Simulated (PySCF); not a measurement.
# CCl$_{2}$GaN (SMILES N#[C][Ga]([Cl])[Cl]): what the fields show

```tsv
atom	x (Å)	y (Å)	z (Å)
Ga	0.2852	0.4998	0.0091
Cl	2.4007	0.4920	0.0568
Cl	-0.7625	2.3389	-0.0317
C	-0.6733	-1.1621	-0.0113
N	-1.2500	-2.1687	-0.0229
```

Geometry: PBE0-D3(BJ)/def2-SVP.

Computed with wB97X-D/def2-SVPD, SCF density, gas phase in PySCF.

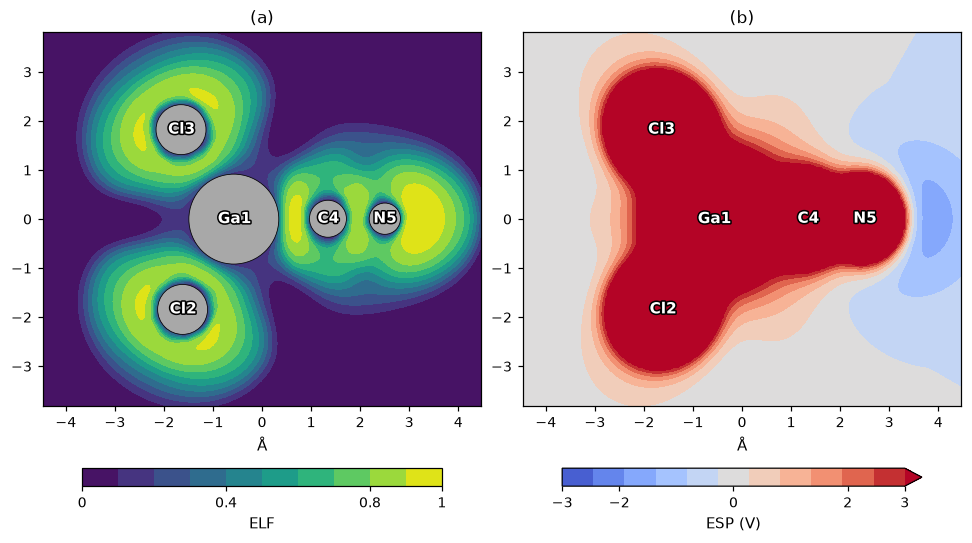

Figure 1. (a) electron localisation function; (b) electrostatic potential on the molecular plane. Grey discs cover the atomic cores in the ELF map.

### What does the map show?

- The plane passes through Ga, Cl, C and N nuclei.
- C–N (1.16 Å): the ELF peaks at about 0.90 between the atoms; a multiple bond.
- C–Ga (1.92 Å): the ELF peaks at about 0.95 in the valence shell of C, 0.7 Å from its nucleus, and is about 0.50 at the midpoint.
- Ga–Cl (2.12 Å): the ELF peaks at about 0.85 in the valence shell of Cl, 0.8 Å from its nucleus, and is about 0.60 at the midpoint.
- The ELF also peaks beside Cl2, N5 and Cl3, away from the bonds: lone-pair regions.
- In this plane, outside the dense part of the molecule, the potential is most negative (−1.7 V) near N5.

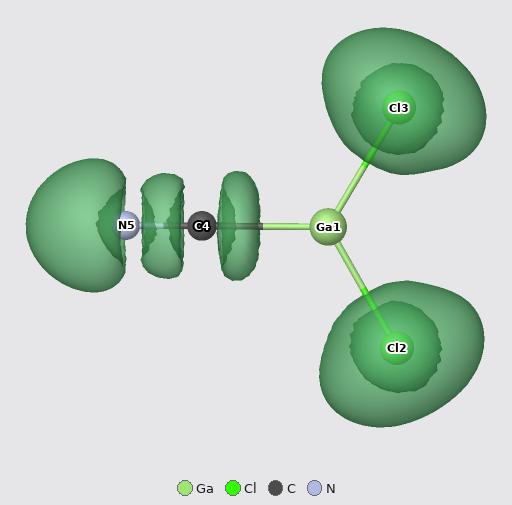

Figure 2. Isosurface of the electron localisation function at 0.75 (green), seen across its widest extent. Only the valence region is drawn (cores and ρ < 0.01 e/Å³ removed).

### Identify the bonds, lone pairs and shells in this picture.

The surface consists of one region between bonded C–N atoms (shared pairs), one lobe of the valence shell of C pointing towards Ga (polar bonds), one lobe on N, pointing away from the bonds (lone pairs) and two regions wrapped around Cl (the valence shell of each).

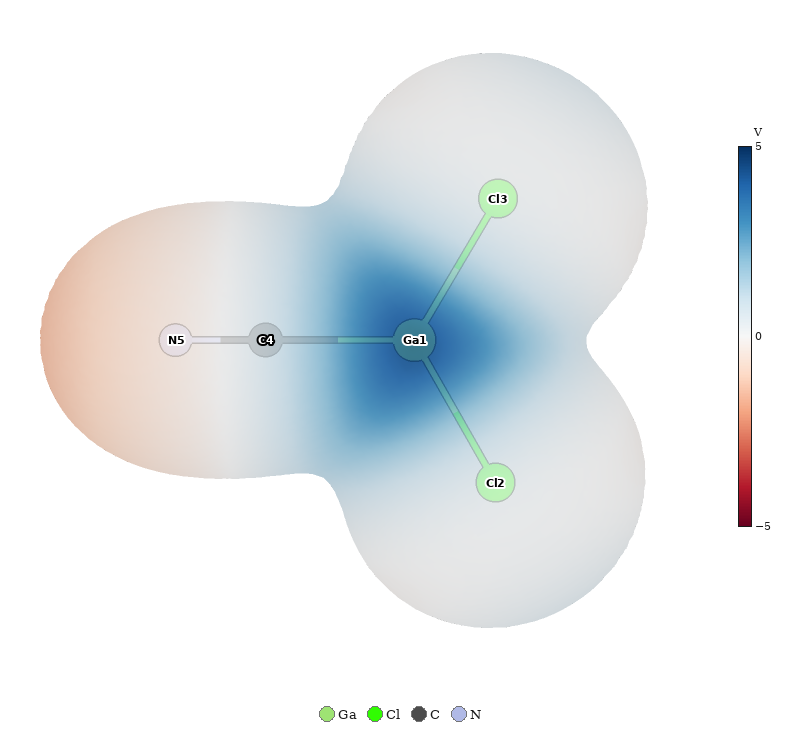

Figure 3. The molecular electrostatic potential painted on the density surface at 0.002 e/bohr³, seen across its widest extent; the colour scale runs from red (negative) to blue (positive).

### Describe the electrostatic potential map.

The most negative region (about −1.4 V) lies over N5, the most positive (about +4.2 V) over Ga1. Cl2 shows a σ-hole: about +0.5 V at the tip opposite its bond, against about +0.1 V on its flanks. Cl3 shows a σ-hole: about +0.5 V at the tip opposite its bond, against about +0.1 V on its flanks. N5 is a likely acceptor of a hydrogen bond.

### What dipole moment does the calculation give?

Its dipole moment is 1.89 D.

Time and hardware: the TDDFT wB97X-D/def2-SVPD run behind this (5 atoms in its input) took 89 s of wall time on one thread (processor not recorded).
